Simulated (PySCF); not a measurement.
# C₅H₆F₂: core binding energies at several levels of theory, part 2 of 4

PySCF 2.14.0. Atoms count from 0. Earlier steps stand in the parts before.

## Step 5: X-ray photoelectron lines: PBE0, X2C

What the job is given:

```
{"job": {"kind": "xps", "xc": "PBE0"}, "charge": 0, "multiplicity": 1}
C      2.702834     0.436799     0.369319
C      1.344451     0.014969     0.081960
C      0.214219    -0.340827    -0.165159
C     -1.173749    -0.733479    -0.447243
C     -2.196974     0.266266     0.031960
F     -1.325687    -0.914716    -1.787745
F     -1.427013    -1.940183     0.129980
H      3.180109     0.854511    -0.530504
H      3.313181    -0.412207     0.713987
H      2.719787     1.209615     1.153075
H     -2.114104     0.397134     1.118497
H     -3.197643    -0.113437    -0.217597
H     -2.036982     1.232356    -0.464023
```

Level: delta-SCF UKS PBE0, pcX-2 on the ionised atom, pcseg-1 elsewhere, spin-free X2C.

Standard output:

```text
ground state, core basis on atom 0 (C), 159 functions
  cycle   1  E = -393.42600008  |g| = 6.97e-01
  cycle   2  E = -393.36465669  |g| = 9.49e-01
  cycle   3  E = -393.51679862  |g| = 1.22e-01
  cycle   4  E = -393.51922919  |g| = 6.73e-02
  cycle   5  E = -393.52023679  |g| = 2.22e-02
  cycle   6  E = -393.52035073  |g| = 2.51e-03
  cycle   7  E = -393.52035207  |g| = 6.10e-04
  cycle   8  E = -393.52035266  |g| = 1.03e-04
  E(ground) = -393.52060926 Eh
hole in C 1s of atom 0
  cycle   1  E = -382.26489523  |g| = 1.51e+00
  cycle   2  E = -381.91798328  |g| = 1.55e+00
  cycle   3  E = -382.69612536  |g| = 4.85e-01
  cycle   4  E = -382.74102414  |g| = 3.69e-01
  cycle   5  E = -382.80759134  |g| = 3.23e-02
  cycle   6  E = -382.80803429  |g| = 1.11e-02
  cycle   7  E = -382.80809684  |g| = 2.85e-03
  cycle   8  E = -382.80810192  |g| = 1.71e-03
  cycle   9  E = -382.80810539  |g| = 6.49e-04
  cycle  10  E = -382.80810544  |g| = 3.32e-04
  E(ion) = -382.80836021 Eh   <S^2> = 0.7621   hole on atom = 1.000   binding energy = 291.495 eV
ground state, core basis on atom 1 (C), 159 functions
  cycle   1  E = -393.52634085  |g| = 6.02e-02
  cycle   2  E = -393.52628078  |g| = 2.39e-02
  cycle   3  E = -393.52615809  |g| = 3.29e-02
  cycle   4  E = -393.52640745  |g| = 6.59e-03
  cycle   5  E = -393.52641648  |g| = 4.52e-04
  E(ground) = -393.52670323 Eh
hole in C 1s of atom 1
  cycle   1  E = -382.28183790  |g| = 1.52e+00
  cycle   2  E = -381.51769294  |g| = 1.86e+00
  cycle   3  E = -382.66831695  |g| = 6.34e-01
  cycle   4  E = -382.80444038  |g| = 2.83e-01
  cycle   5  E = -382.84342405  |g| = 6.91e-02
  cycle   6  E = -382.84539725  |g| = 2.00e-02
  cycle   7  E = -382.84564383  |g| = 7.89e-03
  cycle   8  E = -382.84576504  |g| = 5.08e-03
  cycle   9  E = -382.84586739  |g| = 2.50e-03
  cycle  10  E = -382.84589454  |g| = 6.42e-04
  cycle  11  E = -382.84589400  |g| = 2.81e-04
  E(ion) = -382.84618270 Eh   <S^2> = 0.8058   hole on atom = 1.000   binding energy = 290.632 eV
ground state, core basis on atom 2 (C), 159 functions
  cycle   1  E = -393.52710449  |g| = 6.36e-02
  cycle   2  E = -393.52642968  |g| = 5.90e-02
  cycle   3  E = -393.52680645  |g| = 4.39e-02
  cycle   4  E = -393.52727597  |g| = 1.13e-03
  cycle   5  E = -393.52727621  |g| = 1.70e-04
  E(ground) = -393.52747142 Eh
hole in C 1s of atom 2
  cycle   1  E = -382.30043332  |g| = 1.52e+00
  cycle   2  E = -381.50366915  |g| = 1.88e+00
  cycle   3  E = -382.71552167  |g| = 5.88e-01
  cycle   4  E = -382.83123411  |g| = 2.63e-01
  cycle   5  E = -382.86310670  |g| = 5.24e-02
  cycle   6  E = -382.86459372  |g| = 1.43e-02
  cycle   7  E = -382.86474883  |g| = 6.09e-03
  cycle   8  E = -382.86483338  |g| = 4.21e-03
  cycle   9  E = -382.86487565  |g| = 2.46e-03
  cycle  10  E = -382.86489032  |g| = 6.30e-04
  cycle  11  E = -382.86489105  |g| = 2.33e-04
  E(ion) = -382.86510276 Eh   <S^2> = 0.7934   hole on atom = 1.000   binding energy = 290.138 eV
ground state, core basis on atom 3 (C), 159 functions
  cycle   1  E = -393.53129590  |g| = 6.57e-02
  cycle   2  E = -393.53122099  |g| = 3.91e-02
  cycle   3  E = -393.53141527  |g| = 2.26e-02
  cycle   4  E = -393.53149806  |g| = 4.46e-03
  cycle   5  E = -393.53150211  |g| = 1.14e-03
  cycle   6  E = -393.53150186  |g| = 1.82e-04
  E(ground) = -393.53176327 Eh
hole in C 1s of atom 3
  cycle   1  E = -382.12677344  |g| = 1.51e+00
  cycle   2  E = -380.24196379  |g| = 2.51e+00
  cycle   3  E = -382.53041747  |g| = 5.14e-01
  cycle   4  E = -382.57719010  |g| = 4.27e-01
  cycle   5  E = -382.66276831  |g| = 1.09e-01
  cycle   6  E = -382.66786199  |g| = 4.52e-02
  cycle   7  E = -382.66869794  |g| = 8.79e-03
  cycle   8  E = -382.66873284  |g| = 2.84e-03
  cycle   9  E = -382.66874135  |g| = 1.13e-03
  cycle  10  E = -382.66874299  |g| = 6.03e-04
  cycle  11  E = -382.66874293  |g| = 1.85e-04
  E(ion) = -382.66899975 Eh   <S^2> = 0.7653   hole on atom = 1.000   binding energy = 295.591 eV
ground state, core basis on atom 4 (C), 159 functions
  cycle   1  E = -393.52098012  |g| = 6.05e-02
  cycle   2  E = -393.52091270  |g| = 2.66e-02
  cycle   3  E = -393.52080867  |g| = 3.33e-02
  cycle   4  E = -393.52105685  |g| = 7.37e-03
  cycle   5  E = -393.52106984  |g| = 7.36e-04
  cycle   6  E = -393.52107008  |g| = 1.73e-04
  E(ground) = -393.52140381 Eh
hole in C 1s of atom 4
  cycle   1  E = -382.28882699  |g| = 1.51e+00
  cycle   2  E = -381.97125874  |g| = 1.56e+00
  cycle   3  E = -382.78950194  |g| = 3.28e-01
  cycle   4  E = -382.79852972  |g| = 2.79e-01
  cycle   5  E = -382.83304222  |g| = 4.84e-02
  cycle   6  E = -382.83403663  |g| = 1.76e-02
  cycle   7  E = -382.83415529  |g| = 3.27e-03
  cycle   8  E = -382.83416288  |g| = 1.36e-03
  cycle   9  E = -382.83416497  |g| = 5.29e-04
  cycle  10  E = -382.83416528  |g| = 2.42e-04
  E(ion) = -382.83449792 Eh   <S^2> = 0.7624   hole on atom = 1.000   binding energy = 290.806 eV
ground state, core basis on atom 5 (F), 159 functions
  cycle   1  E = -393.57158424  |g| = 1.09e-01
  cycle   2  E = -393.57146132  |g| = 4.21e-02
  cycle   3  E = -393.57138772  |g| = 4.61e-02
  cycle   4  E = -393.57172296  |g| = 8.56e-03
  cycle   5  E = -393.57174076  |g| = 1.41e-03
  cycle   6  E = -393.57174176  |g| = 2.87e-04
  E(ground) = -393.57209599 Eh
hole in F 1s of atom 5
  cycle   1  E = -367.24038024  |g| = 2.60e+00
  cycle   2  E = -367.13028367  |g| = 2.13e+00
  cycle   3  E = -368.01534257  |g| = 5.49e-01
  cycle   4  E = -368.03040584  |g| = 4.87e-01
  cycle   5  E = -368.14309917  |g| = 9.04e-02
  cycle   6  E = -368.14684146  |g| = 2.82e-02
  cycle   7  E = -368.14712443  |g| = 8.41e-03
  cycle   8  E = -368.14715355  |g| = 1.36e-03
  cycle   9  E = -368.14715367  |g| = 4.73e-04
  E(ion) = -368.14738129 Eh   <S^2> = 0.7557   hole on atom = 1.000   binding energy = 691.842 eV
```

Wall time 50 s (1 thread of Arm Neoverse V2, shared host); peak memory 0.61 GiB.

The holes in one table. −ε is the ground-state orbital energy:

```
     hole  stands for                                             environment  ΔSCF (eV)  −ε (eV)   ⟨S²⟩
C1s on C0          C0                               propargylic methyl carbon     291.50    279.3  0.762
C1s on C1          C1                                           alkyne carbon     290.63    279.0  0.806
C1s on C2          C2                                           alkyne carbon     290.14    278.5  0.793
C1s on C3          C3  propargylic fully substituted sp3 carbon bonded to 2 F     295.59    283.4  0.765
C1s on C4          C4                                           methyl carbon     290.81    278.7  0.762
F1s on F5      F5, F6                                 fluorine of a CF2 group     691.84    674.7  0.756
```

Each hole run stands for the others of its class of like atoms.

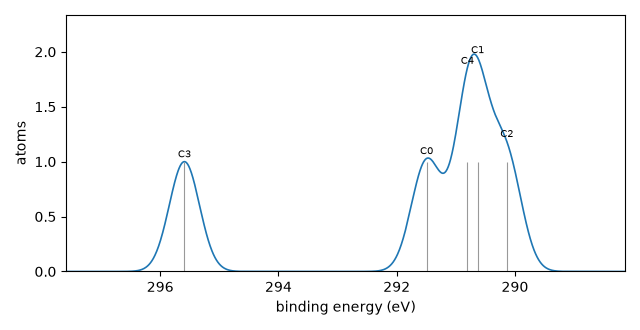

The C1s photoelectron lines, weighted by the number of atoms. Lines are broadened to a width of 0.60 eV (Gaussian).

## Step 6: Core holes by ΔSCF: PBE, X2C

The job, as its differences from that of step 5:

```diff
@@ -1,2 +1,2 @@
-{"job": {"kind": "xps", "xc": "PBE0"}, "charge": 0, "multiplicity": 1}
+{"job": {"kind": "xps", "xc": "PBE"}, "charge": 0, "multiplicity": 1}
 C      2.702834     0.436799     0.369319
```

With the program's defaults for keys left out, this is: delta-SCF UKS PBE, pcX-2 on the ionised atom, pcseg-1 elsewhere, spin-free X2C.

Standard output:

```text
ground state, core basis on atom 0 (C), 159 functions
  cycle   1  E = -393.39035989  |g| = 7.53e-01
  cycle   2  E = -393.20938986  |g| = 1.26e+00
  cycle   3  E = -393.49527067  |g| = 2.28e-01
  cycle   4  E = -393.50426852  |g| = 1.21e-01
  cycle   5  E = -393.50762729  |g| = 4.20e-02
  cycle   6  E = -393.50803914  |g| = 5.74e-03
  cycle   7  E = -393.50804449  |g| = 1.80e-03
  cycle   8  E = -393.50804525  |g| = 2.41e-04
  E(ground) = -393.50838971 Eh
hole in C 1s of atom 0
  cycle   1  E = -382.26633636  |g| = 1.52e+00
  cycle   2  E = -380.57302707  |g| = 2.35e+00
  cycle   3  E = -382.32060157  |g| = 9.39e-01
  cycle   4  E = -382.56812473  |g| = 6.88e-01
  cycle   5  E = -382.80387617  |g| = 1.49e-01
  cycle   6  E = -382.80951173  |g| = 8.04e-02
  cycle   7  E = -382.81165430  |g| = 1.76e-02
  cycle   8  E = -382.81178098  |g| = 5.14e-03
  cycle   9  E = -382.81179360  |g| = 1.15e-03
  cycle  10  E = -382.81179532  |g| = 4.36e-04
  E(ion) = -382.81213227 Eh   <S^2> = 0.7598   hole on atom = 1.000   binding energy = 291.060 eV
ground state, core basis on atom 1 (C), 159 functions
  cycle   1  E = -393.51350115  |g| = 7.48e-02
  cycle   2  E = -393.51297070  |g| = 5.07e-02
  cycle   3  E = -393.51170890  |g| = 8.71e-02
  cycle   4  E = -393.51356158  |g| = 1.36e-02
  cycle   5  E = -393.51360876  |g| = 1.43e-03
  cycle   6  E = -393.51360718  |g| = 3.66e-04
  E(ground) = -393.51398893 Eh
hole in C 1s of atom 1
  cycle   1  E = -382.28694203  |g| = 1.53e+00
  cycle   2  E = -380.50593678  |g| = 2.38e+00
  cycle   3  E = -382.63215756  |g| = 6.93e-01
  cycle   4  E = -382.74474370  |g| = 4.69e-01
  cycle   5  E = -382.82616141  |g| = 2.27e-01
  cycle   6  E = -382.85087027  |g| = 6.10e-02
  cycle   7  E = -382.85215186  |g| = 1.82e-02
  cycle   8  E = -382.85228102  |g| = 5.78e-03
  cycle   9  E = -382.85230427  |g| = 1.70e-03
  cycle  10  E = -382.85230970  |g| = 1.29e-03
  cycle  11  E = -382.85231166  |g| = 4.79e-04
  E(ion) = -382.85269510 Eh   <S^2> = 0.7812   hole on atom = 1.000   binding energy = 290.109 eV
ground state, core basis on atom 2 (C), 159 functions
  cycle   1  E = -393.51415306  |g| = 7.89e-02
  cycle   2  E = -393.51175487  |g| = 1.03e-01
  cycle   3  E = -393.51274420  |g| = 8.08e-02
  cycle   4  E = -393.51438516  |g| = 6.47e-03
  cycle   5  E = -393.51439679  |g| = 7.19e-04
  cycle   6  E = -393.51439513  |g| = 3.72e-04
  E(ground) = -393.51465000 Eh
hole in C 1s of atom 2
  cycle   1  E = -382.30423836  |g| = 1.53e+00
  cycle   2  E = -380.60553652  |g| = 2.37e+00
  cycle   3  E = -382.62285566  |g| = 7.36e-01
  cycle   4  E = -382.75971668  |g| = 4.80e-01
  cycle   5  E = -382.85490427  |g| = 1.64e-01
  cycle   6  E = -382.86889703  |g| = 4.64e-02
  cycle   7  E = -382.86968265  |g| = 1.50e-02
  cycle   8  E = -382.86977267  |g| = 6.09e-03
  cycle   9  E = -382.86979309  |g| = 1.28e-03
  cycle  10  E = -382.86979565  |g| = 7.40e-04
  cycle  11  E = -382.86979659  |g| = 3.03e-04
  E(ion) = -382.87007159 Eh   <S^2> = 0.7768   hole on atom = 1.000   binding energy = 289.654 eV
ground state, core basis on atom 3 (C), 159 functions
  cycle   1  E = -393.51798043  |g| = 8.10e-02
  cycle   2  E = -393.51747284  |g| = 6.60e-02
  cycle   3  E = -393.51794214  |g| = 4.25e-02
  cycle   4  E = -393.51822295  |g| = 1.04e-02
  cycle   5  E = -393.51824387  |g| = 4.11e-03
  cycle   6  E = -393.51824685  |g| = 4.54e-04
  E(ground) = -393.51859643 Eh
hole in C 1s of atom 3
  cycle   1  E = -382.13685093  |g| = 1.52e+00
  cycle   2  E = -375.82278988  |g| = 3.72e+00
  cycle   3  E = -382.14754371  |g| = 1.06e+00
  cycle   4  E = -382.44048060  |g| = 7.60e-01
  cycle   5  E = -382.63288717  |g| = 3.17e-01
  cycle   6  E = -382.66273277  |g| = 2.03e-01
  cycle   7  E = -382.68179756  |g| = 3.18e-02
  cycle   8  E = -382.68225367  |g| = 8.44e-03
  cycle   9  E = -382.68228363  |g| = 2.22e-03
  cycle  10  E = -382.68228629  |g| = 7.29e-04
  cycle  11  E = -382.68228640  |g| = 1.69e-04
  E(ion) = -382.68262444 Eh   <S^2> = 0.7619   hole on atom = 1.000   binding energy = 294.862 eV
ground state, core basis on atom 4 (C), 159 functions
  cycle   1  E = -393.50868124  |g| = 7.55e-02
  cycle   2  E = -393.50833727  |g| = 4.72e-02
  cycle   3  E = -393.50771155  |g| = 6.82e-02
  cycle   4  E = -393.50867796  |g| = 2.30e-02
  cycle   5  E = -393.50880710  |g| = 2.31e-03
  cycle   6  E = -393.50880826  |g| = 6.33e-04
  cycle   7  E = -393.50880895  |g| = 7.52e-05
  E(ground) = -393.50925206 Eh
hole in C 1s of atom 4
  cycle   1  E = -382.29153794  |g| = 1.52e+00
  cycle   2  E = -381.29756551  |g| = 2.04e+00
  cycle   3  E = -382.69782671  |g| = 5.61e-01
  cycle   4  E = -382.64941310  |g| = 6.14e-01
  cycle   5  E = -382.82985029  |g| = 1.40e-01
  cycle   6  E = -382.83817942  |g| = 5.08e-02
  cycle   7  E = -382.83909132  |g| = 1.10e-02
  cycle   8  E = -382.83915411  |g| = 2.97e-03
  cycle   9  E = -382.83915872  |g| = 9.79e-04
  cycle  10  E = -382.83915934  |g| = 2.14e-04
  E(ion) = -382.83959733 Eh   <S^2> = 0.7602   hole on atom = 1.000   binding energy = 290.336 eV
ground state, core basis on atom 5 (F), 159 functions
  cycle   1  E = -393.55857353  |g| = 1.37e-01
  cycle   2  E = -393.55797452  |g| = 6.98e-02
  cycle   3  E = -393.55688883  |g| = 1.01e-01
  cycle   4  E = -393.55853244  |g| = 3.16e-02
  cycle   5  E = -393.55877230  |g| = 2.64e-03
  cycle   6  E = -393.55877330  |g| = 9.19e-04
  cycle   7  E = -393.55877500  |g| = 1.84e-04
  E(ground) = -393.55926000 Eh
hole in F 1s of atom 5
  cycle   1  E = -367.23611192  |g| = 2.62e+00
  cycle   2  E = -366.20305030  |g| = 2.67e+00
  cycle   3  E = -367.60586493  |g| = 1.03e+00
  cycle   4  E = -367.79127746  |g| = 8.22e-01
  cycle   5  E = -368.09924506  |g| = 3.06e-01
  cycle   6  E = -368.14443761  |g| = 8.65e-02
  cycle   7  E = -368.14680357  |g| = 4.27e-02
  cycle   8  E = -368.14747697  |g| = 6.01e-03
  cycle   9  E = -368.14748910  |g| = 2.43e-03
  cycle  10  E = -368.14749234  |g| = 6.17e-04
  cycle  11  E = -368.14749205  |g| = 1.52e-04
  E(ion) = -368.14778998 Eh   <S^2> = 0.7546   hole on atom = 1.000   binding energy = 691.481 eV
```

Wall time 24 s (1 thread of Arm Neoverse V2, shared host); peak memory 0.57 GiB.

Binding energies by hole, beside the orbital energy of the ground state; the difference holds orbital relaxation and, for a density functional, its self-interaction error:

```csv
hole,stands for,environment,ΔSCF (eV),−ε (eV),⟨S²⟩
C1s on C0,C0,propargylic methyl carbon,291.06,270.0,0.760
C1s on C1,C1,alkyne carbon,290.11,269.6,0.781
C1s on C2,C2,alkyne carbon,289.65,269.1,0.777
C1s on C3,C3,propargylic fully substituted sp3 carbon bonded to 2 F,294.86,273.8,0.762
C1s on C4,C4,methyl carbon,290.34,269.4,0.760
F1s on F5,"F5, F6",fluorine of a CF2 group,691.48,660.6,0.755
```

Each hole run stands for the others of its class of like atoms.

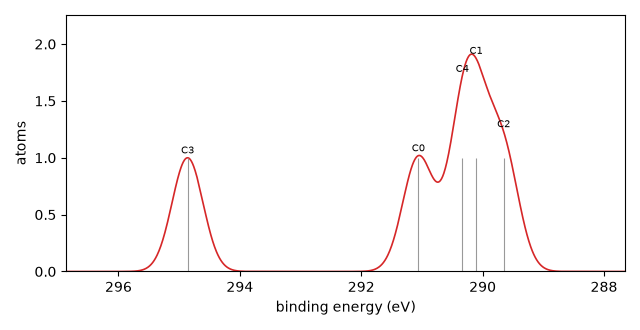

The C1s photoelectron lines, weighted by the number of atoms. Lines are broadened to a width of 0.60 eV (Gaussian).

## Step 7: Core holes by ΔSCF: HF, X2C

The job, as its differences from that of step 6:

```diff
@@ -1,2 +1,2 @@
-{"job": {"kind": "xps", "xc": "PBE"}, "charge": 0, "multiplicity": 1}
+{"job": {"kind": "xps", "xc": "HF"}, "charge": 0, "multiplicity": 1}
 C      2.702834     0.436799     0.369319
```

Method: delta-SCF UKS HF, pcX-2 on the ionised atom, pcseg-1 elsewhere, spin-free X2C.

Standard output:

```text
ground state, core basis on atom 0 (C), 159 functions
  cycle   1  E = -391.64582504  |g| = 7.95e-01
  cycle   2  E = -391.76596701  |g| = 4.49e-01
  cycle   3  E = -391.80154344  |g| = 8.21e-02
  cycle   4  E = -391.80341807  |g| = 3.28e-02
  cycle   5  E = -391.80370241  |g| = 8.86e-03
  cycle   6  E = -391.80372339  |g| = 2.27e-03
  cycle   7  E = -391.80372557  |g| = 5.96e-04
  cycle   8  E = -391.80372574  |g| = 1.48e-04
  E(ground) = -391.80372574 Eh
hole in C 1s of atom 0
  cycle   1  E = -380.53257875  |g| = 1.49e+00
  cycle   2  E = -380.89029870  |g| = 7.29e-01
  cycle   3  E = -381.06439103  |g| = 1.38e-01
  cycle   4  E = -381.07159521  |g| = 6.03e-02
  cycle   5  E = -381.07340283  |g| = 1.66e-02
  cycle   6  E = -381.07384104  |g| = 9.93e-03
  cycle   7  E = -381.07408333  |g| = 4.52e-03
  cycle   8  E = -381.07414262  |g| = 2.87e-03
  cycle   9  E = -381.07416681  |g| = 2.60e-03
  cycle  10  E = -381.07419236  |g| = 2.48e-03
  cycle  11  E = -381.07428726  |g| = 2.05e-03
  cycle  12  E = -381.07442464  |g| = 1.04e-03
  cycle  13  E = -381.07444876  |g| = 3.69e-04
  cycle  14  E = -381.07444900  |g| = 1.66e-04
  E(ion) = -381.07444900 Eh   <S^2> = 0.8218   hole on atom = 1.000   binding energy = 291.958 eV
ground state, core basis on atom 1 (C), 159 functions
  cycle   1  E = -391.81108712  |g| = 3.17e-02
  cycle   2  E = -391.81121889  |g| = 4.97e-03
  cycle   3  E = -391.81122558  |g| = 2.63e-03
  cycle   4  E = -391.81122715  |g| = 6.29e-04
  cycle   5  E = -391.81122729  |g| = 2.86e-04
  E(ground) = -391.81122729 Eh
hole in C 1s of atom 1
  cycle   1  E = -380.54814800  |g| = 1.50e+00
  cycle   2  E = -380.76517656  |g| = 9.95e-01
  cycle   3  E = -381.08830203  |g| = 2.30e-01
  cycle   4  E = -381.11060096  |g| = 6.14e-02
  cycle   5  E = -381.11328167  |g| = 2.94e-02
  cycle   6  E = -381.11511915  |g| = 2.71e-02
  cycle   7  E = -381.11787695  |g| = 2.53e-02
  cycle   8  E = -381.12405100  |g| = 1.98e-02
  cycle   9  E = -381.12665774  |g| = 1.59e-02
  cycle  10  E = -381.12674896  |g| = 1.08e-02
  cycle  11  E = -381.12734032  |g| = 1.48e-03
  cycle  12  E = -381.12734941  |g| = 3.68e-04
  E(ion) = -381.12734941 Eh   <S^2> = 1.2623   hole on atom = 1.000   binding energy = 290.723 eV
ground state, core basis on atom 2 (C), 159 functions
  cycle   1  E = -391.81202077  |g| = 2.93e-02
  cycle   2  E = -391.81211594  |g| = 1.18e-02
  cycle   3  E = -391.81214178  |g| = 6.23e-03
  cycle   4  E = -391.81215067  |g| = 3.89e-04
  E(ground) = -391.81215067 Eh
hole in C 1s of atom 2
  cycle   1  E = -380.56954325  |g| = 1.50e+00
  cycle   2  E = -380.80804833  |g| = 9.68e-01
  cycle   3  E = -381.11467402  |g| = 2.12e-01
  cycle   4  E = -381.13327070  |g| = 5.57e-02
  cycle   5  E = -381.13545985  |g| = 2.62e-02
  cycle   6  E = -381.13720432  |g| = 2.31e-02
  cycle   7  E = -381.13959086  |g| = 1.97e-02
  cycle   8  E = -381.14337630  |g| = 1.33e-02
  cycle   9  E = -381.14411360  |g| = 4.31e-03
  cycle  10  E = -381.14411173  |g| = 2.47e-03
  cycle  11  E = -381.14412781  |g| = 8.59e-04
  cycle  12  E = -381.14412901  |g| = 4.14e-04
  E(ion) = -381.14412901 Eh   <S^2> = 1.0949   hole on atom = 1.000   binding energy = 290.292 eV
ground state, core basis on atom 3 (C), 159 functions
  cycle   1  E = -391.81748894  |g| = 4.07e-02
  cycle   2  E = -391.81771344  |g| = 1.03e-02
  cycle   3  E = -391.81773126  |g| = 4.58e-03
  cycle   4  E = -391.81773538  |g| = 9.78e-04
  cycle   5  E = -391.81773561  |g| = 3.41e-04
  E(ground) = -391.81773561 Eh
hole in C 1s of atom 3
  cycle   1  E = -380.37790132  |g| = 1.49e+00
  cycle   2  E = -380.62931107  |g| = 9.35e-01
  cycle   3  E = -380.89959882  |g| = 2.07e-01
  cycle   4  E = -380.91592560  |g| = 6.05e-02
  cycle   5  E = -380.91787965  |g| = 2.36e-02
  cycle   6  E = -380.91856886  |g| = 1.59e-02
  cycle   7  E = -380.91904800  |g| = 1.11e-02
  cycle   8  E = -380.91948318  |g| = 5.72e-03
  cycle   9  E = -380.91961508  |g| = 3.64e-03
  cycle  10  E = -380.91966620  |g| = 3.09e-03
  cycle  11  E = -380.91973084  |g| = 2.65e-03
  cycle  12  E = -380.91979102  |g| = 2.30e-03
  cycle  13  E = -380.91987743  |g| = 1.58e-03
  cycle  14  E = -380.91993192  |g| = 4.83e-04
  cycle  15  E = -380.91993374  |g| = 2.00e-04
  E(ion) = -380.91993374 Eh   <S^2> = 0.8492   hole on atom = 1.000   binding energy = 296.544 eV
ground state, core basis on atom 4 (C), 159 functions
  cycle   1  E = -391.80499468  |g| = 2.62e-02
  cycle   2  E = -391.80507187  |g| = 6.51e-03
  cycle   3  E = -391.80507929  |g| = 3.73e-03
  cycle   4  E = -391.80508265  |g| = 8.57e-04
  cycle   5  E = -391.80508287  |g| = 2.79e-04
  E(ground) = -391.80508287 Eh
hole in C 1s of atom 4
  cycle   1  E = -380.55459820  |g| = 1.49e+00
  cycle   2  E = -380.92520153  |g| = 7.22e-01
  cycle   3  E = -381.09241851  |g| = 1.05e-01
  cycle   4  E = -381.09668489  |g| = 3.49e-02
  cycle   5  E = -381.09733224  |g| = 1.67e-02
  cycle   6  E = -381.09775748  |g| = 9.67e-03
  cycle   7  E = -381.09795231  |g| = 4.47e-03
  cycle   8  E = -381.09798675  |g| = 1.29e-03
  cycle   9  E = -381.09798988  |g| = 5.53e-04
  cycle  10  E = -381.09799057  |g| = 4.18e-04
  E(ion) = -381.09799057 Eh   <S^2> = 0.7836   hole on atom = 1.000   binding energy = 291.355 eV
ground state, core basis on atom 5 (F), 159 functions
  cycle   1  E = -391.85926546  |g| = 4.13e-02
  cycle   2  E = -391.85938772  |g| = 7.99e-03
  cycle   3  E = -391.85939684  |g| = 4.26e-03
  cycle   4  E = -391.85940007  |g| = 7.68e-04
  cycle   5  E = -391.85940023  |g| = 3.20e-04
  E(ground) = -391.85940023 Eh
hole in F 1s of atom 5
  cycle   1  E = -365.53006682  |g| = 2.56e+00
  cycle   2  E = -366.19295505  |g| = 1.18e+00
  cycle   3  E = -366.42310911  |g| = 9.36e-02
  cycle   4  E = -366.42541677  |g| = 3.54e-02
  cycle   5  E = -366.42592099  |g| = 1.40e-02
  cycle   6  E = -366.42606009  |g| = 5.01e-03
  cycle   7  E = -366.42608130  |g| = 2.08e-03
  cycle   8  E = -366.42608599  |g| = 9.28e-04
  cycle   9  E = -366.42608809  |g| = 6.05e-04
  cycle  10  E = -366.42608943  |g| = 4.84e-04
  E(ion) = -366.42608943 Eh   <S^2> = 0.7619   hole on atom = 1.000   binding energy = 692.076 eV
```

It took 34 s on 1 thread of Arm Neoverse V2, shared host; peak memory 0.6 GiB.

The holes in one table. −ε is the ground-state orbital energy:

```csv
hole,stands for,environment,ΔSCF (eV),−ε (eV),⟨S²⟩
C1s on C0,C0,propargylic methyl carbon,291.96,306.7,0.822
C1s on C1,C1,alkyne carbon,290.72 (doubtful),306.5,1.262
C1s on C2,C2,alkyne carbon,290.29 (doubtful),305.9,1.095
C1s on C3,C3,propargylic fully substituted sp3 carbon bonded to 2 F,296.54,311.3,0.849
C1s on C4,C4,methyl carbon,291.35,306.1,0.784
F1s on F5,"F5, F6",fluorine of a CF2 group,692.08,716.5,0.762
```

Each hole run stands for the others of its class of like atoms.

Doubtful: the ion did not converge, its hole moved, or its ⟨S²⟩ is well above 0.75. Rows just under that mark are hardly safer.

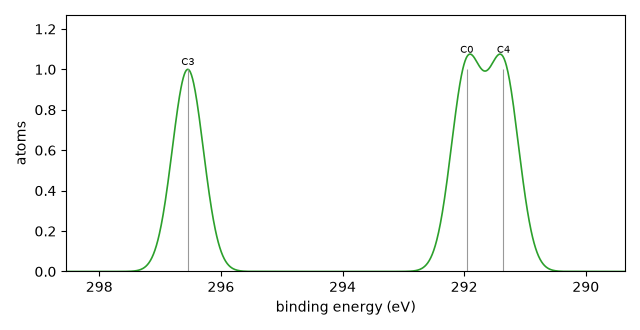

The C1s photoelectron lines, weighted by the number of atoms. Only 3 of the 5 C atoms are covered by sound results. Lines are broadened to a width of 0.60 eV (Gaussian).

(Part 2 of 4 ends here.)
